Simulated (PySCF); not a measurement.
**C₆H₉FO: NMR shielding calculation**

C₆H₉FO, computed with GIAO PBE0/pcSseg-1 NMR shielding, non-relativistic, gas phase (PySCF 2.14.0).

The geometry comes from this level: GFN2-xTB, NEB image 8 of 0 to 8. It belongs to a series of runs on one base structure; here: NEB image 8 of 0 to 8. Figures and captions count atoms from 1; the log counts them from 0 in places.

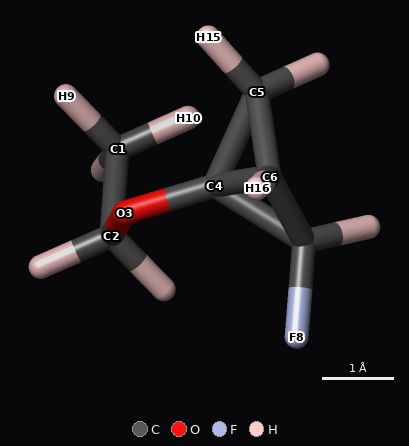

Figure 1. The structure as given in the input (stick view, seen at a tilt; atoms are numbered from 1 in the order of the input). Bond lengths as drawn: C–C 1.49 to 1.52 Å, C–F 1.36 Å, C–H 1.07 to 1.10 Å and C–O 1.36 to 1.43 Å.

**Input**
```
{"job": {"kind": "nmr", "xc": "PBE0", "basis": "pcSseg-1", "pop": false}, "charge": 0, "multiplicity": 1}
C      2.214800    -0.441600     0.183200
C      1.488900     0.891500     0.314300
O      0.208500     0.765300     0.930400
C     -0.716200     0.123400     0.167200
C     -1.352600    -1.231600     0.269900
C     -2.200100     0.008800     0.183100
C     -1.514700     0.567000    -1.022800
F     -1.625700     1.907300    -1.254200
H      2.316500    -0.908900     1.159500
H      1.662300    -1.114900    -0.468200
H      3.203800    -0.279300    -0.235800
H      1.378200     1.365500    -0.669600
H      2.038700     1.566500     0.973200
H     -1.320800    -1.911000    -0.575900
H     -1.299100    -1.721300     1.231700
H     -3.000800     0.385200     0.779000
H     -1.488800     0.040100    -1.974800
```

The first line tells a small driver script what to run in PySCF; the rest is the geometry in Å.

Machine: 1 CPU thread, shared host.

Launch command:
```bash
OMP_NUM_THREADS=1 python <driver script> task.json out
```

**The program's output**
```
coarse grid: 14272 points
cycle   1  E = -408.3713389398  dE =  1.361e+00  |g| = 6.628e-01  |ddm| = 3.659e+00
cycle   2  E = -408.3119261190  dE =  5.941e-02  |g| = 9.115e-01  |ddm| = 1.225e+00
cycle   3  E = -408.4505934477  dE = -1.387e-01  |g| = 9.910e-02  |ddm| = 7.780e-01
cycle   4  E = -408.4522918203  dE = -1.698e-03  |g| = 3.800e-02  |ddm| = 9.944e-02
cycle   5  E = -408.4526050913  dE = -3.133e-04  |g| = 8.444e-03  |ddm| = 3.759e-02
cycle   6  E = -408.4526183638  dE = -1.327e-05  |g| = 3.671e-03  |ddm| = 1.130e-02
cycle   7  E = -408.4526212691  dE = -2.905e-06  |g| = 5.515e-04  |ddm| = 3.753e-03
final grid: 138408 points
cycle   8  E = -408.5183773945  dE = -4.626e-05  |g| = 1.247e-02  |ddm| = 3.770e-02
cycle   9  E = -408.5183458162  dE =  3.158e-05  |g| = 1.836e-02  |ddm| = 2.103e-02
cycle  10  E = -408.5184083604  dE = -6.254e-05  |g| = 1.568e-03  |ddm| = 1.295e-02
cycle  11  E = -408.5184088722  dE = -5.118e-07  |g| = 2.114e-04  |ddm| = 1.758e-03
cycle  12  E = -408.5184088792  dE = -6.993e-09  |g| = 1.171e-04  |ddm| = 3.456e-04
cycle  13  E = -408.5184088821  dE = -2.889e-09  |g| = 2.967e-05  |ddm| = 1.305e-04
cycle  14  E = -408.5184088823  dE = -1.883e-10  |g| = 6.105e-06  |ddm| = 3.573e-05
```

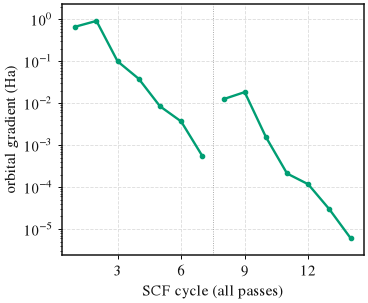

Figure 2. Convergence of the self-consistent field: orbital gradient against the SCF cycle. The dotted line marks the change from a coarse to the final integration grid. The first 7 cycles use a coarse grid, the final grid takes over at cycle 8, and the field converges after 14 cycles in all.

```
converged SCF energy = -408.5184088823

GIAO shielding tensors (ppm)
atom      isotropic    diamagn.    paramagn.     s11        s22        s33       span
  0 C      169.567     249.565     -79.998    153.939    170.623    184.138     30.199
  1 C      115.732     244.051    -128.319     82.694     97.009    167.492     84.798
  2 O      302.163     395.358     -93.195    268.801    296.266    341.423     72.623
  3 C      131.934     241.136    -109.202     90.698    119.566    185.538     94.840
  4 C      167.886     253.981     -86.095    150.465    161.439    191.754     41.289
  5 C      175.869     262.711     -86.842    138.770    191.398    197.438     58.668
  6 C      102.361     248.478    -146.118     63.830     74.872    168.381    104.551
  7 F      378.172     470.407     -92.234    347.661    370.103    416.753     69.092
  8 H       30.358      30.035       0.322     26.841     28.081     36.151      9.310
  9 H       29.956      31.900      -1.944     25.442     31.061     33.364      7.922
 10 H       30.803      28.484       2.319     26.805     27.621     37.984     11.178
 11 H       27.659      30.864      -3.205     22.245     28.505     32.226      9.981
 12 H       27.527      29.289      -1.762     22.317     26.977     33.285     10.968
 13 H       31.784      30.990       0.794     26.272     28.169     40.911     14.639
 14 H       30.270      31.260      -0.990     26.088     26.518     38.205     12.117
 15 H       29.241      33.269      -4.028     24.308     26.662     36.753     12.445
 16 H       28.072      30.519      -2.446     22.727     28.193     33.297     10.569
```

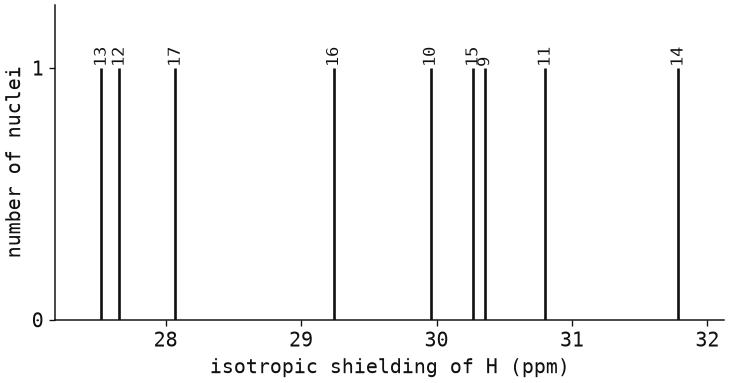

Figure 3. Isotropic shieldings of the hydrogen nuclei in this fixed geometry, labelled by atom number; shielding grows to the right, so chemical shift grows to the left. The least shielded is H13 (27.5 ppm), the most shielded H14 (31.8 ppm).

**Results in brief**

- outcome: converged
- total energy: −408.518409 hartree
- HOMO: −7.09 eV
- LUMO: 1.43 eV
- dipole moment: 1.94 D
- isotropic shielding, C: 102.4 to 175.9 ppm
- isotropic shielding, O: 302.2 ppm
- isotropic shielding, F: 378.2 ppm
- isotropic shielding, H: 27.5 to 31.8 ppm
- wall time: 66 s
- peak memory: 0.82 GiB

Hardware: one thread of Intel Xeon at 2.5 GHz. The machine was shared with other jobs.
